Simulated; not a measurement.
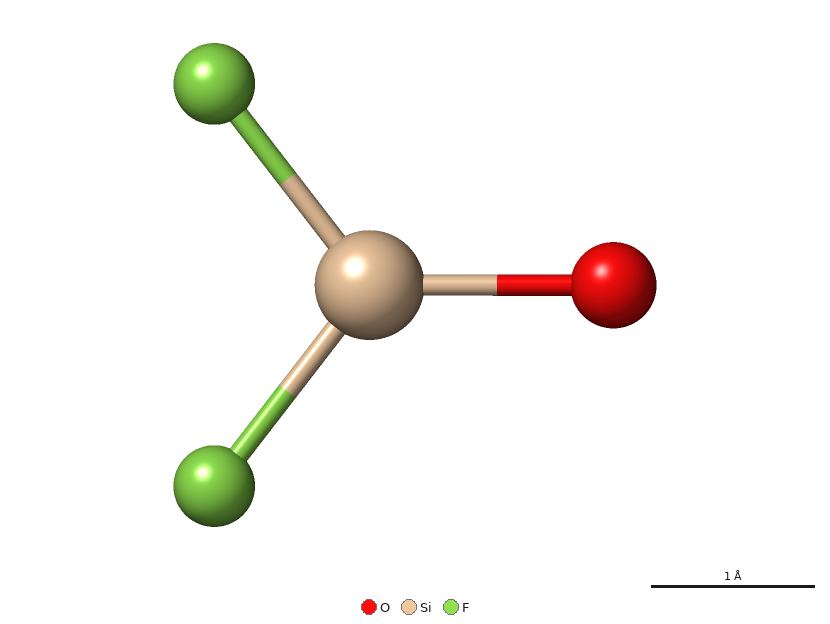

Ball-and-stick drawing of a structure. Every bond is drawn as one stick, whatever its order.

Computed geometry: PBE0-D4/def2-TZVP optimisation. No frequency run is at hand to confirm it as a minimum.

Question: Give the formula.

Answer: SiOF₂, 4 atoms: 1 silicon, 1 oxygen and 2 fluorine.

Question: What is the point group of this geometry?

Answer: C2v.

Question: How many bonds of each kind are drawn?

Answer: 2 F–Si, 1 O–Si. Sticks follow a distance rule.

More results for the same structure follow; atom numbers are the same in all pictures, views and colours differ.

Geometry

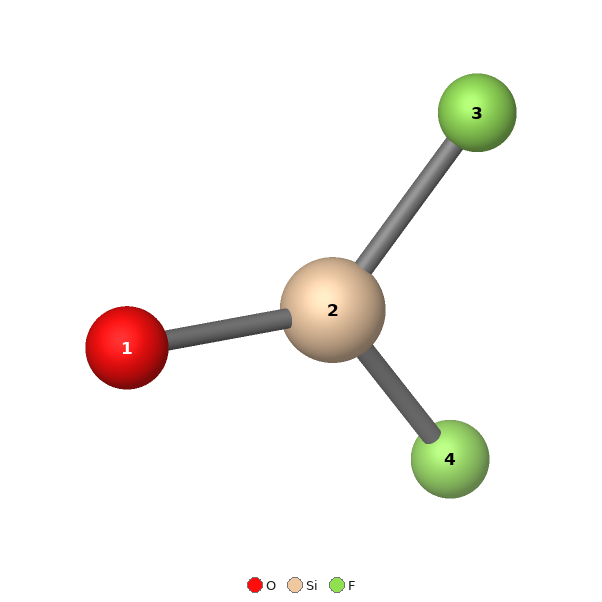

Numbered structure. No frequency run is at hand to confirm it as a minimum.

Question: Describe the coordination of atom 2.

Answer: Si2 has 3 neighbours (O1 at 1.50, F3 at 1.56, F4 at 1.56 Å); the arrangement is trigonal planar.

Dipole moment

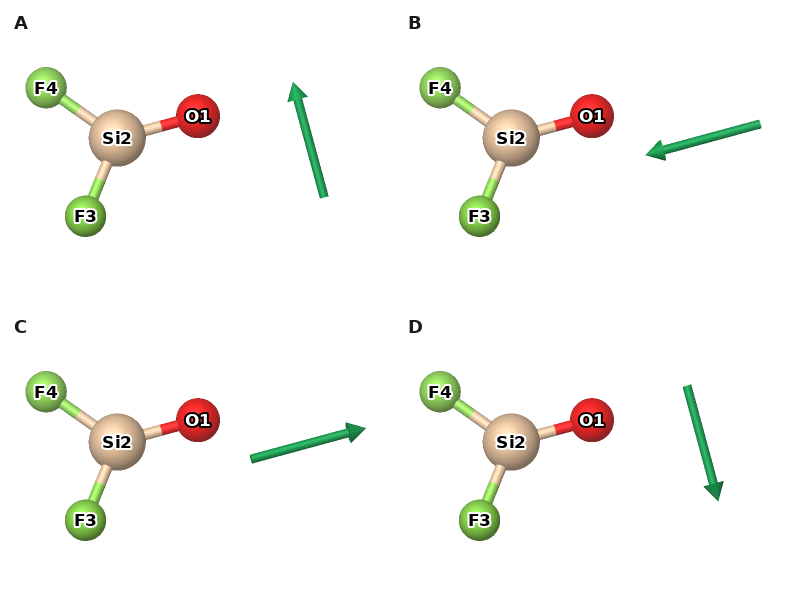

The same molecule four times, each with an arrow. No frequency run is at hand to confirm it as a minimum. Properties computed with RKS PBE0-D4/def2-TZVP.

Question: Which arrow points along the dipole moment, from the negative to the positive end?

Answer: B. The dipole moment is 2.36 D; it points from the side of O1 to the side of F3, F4 (the outermost atoms at the two ends).

Electronic properties

No frequency run is at hand to confirm it as a minimum. Level of theory: RKS PBE0-D4/def2-TZVPP.

Predict the main results.

- HOMO energy (Kohn–Sham orbital): −9.38 eV
- LUMO energy (Kohn–Sham orbital): −2.04 eV
- HOMO–LUMO gap: 7.34 eV

Charges

The questions are on Mulliken charges. No frequency run is at hand to confirm it as a minimum. Properties computed with RKS PBE0-D4/def2-TZVP.

List the Mulliken charges.

| atom | value (e) |
| --- | --- |
| O1 | −0.46 |
| Si2 | 0.95 |
| F3 | −0.24 |
| F4 | −0.24 |

Mulliken values depend strongly on the basis set and can even reverse the polarity of a bond.

Wall time of the runs with 4 atoms in the input: PBE0-D4/def2-TZVPP, 1.2 s; PBE0-D4/def2-TZVP, 28 s. They ran on 2 threads of Arm Neoverse V1. Launch command: `dft run in.yaml --threads 2 --pin off --events-out ev --progress --plain --max-ram 4352MiB`. The times give a sense of scale, and aren't a controlled comparison. The hosts were shared, and the program was a development build.
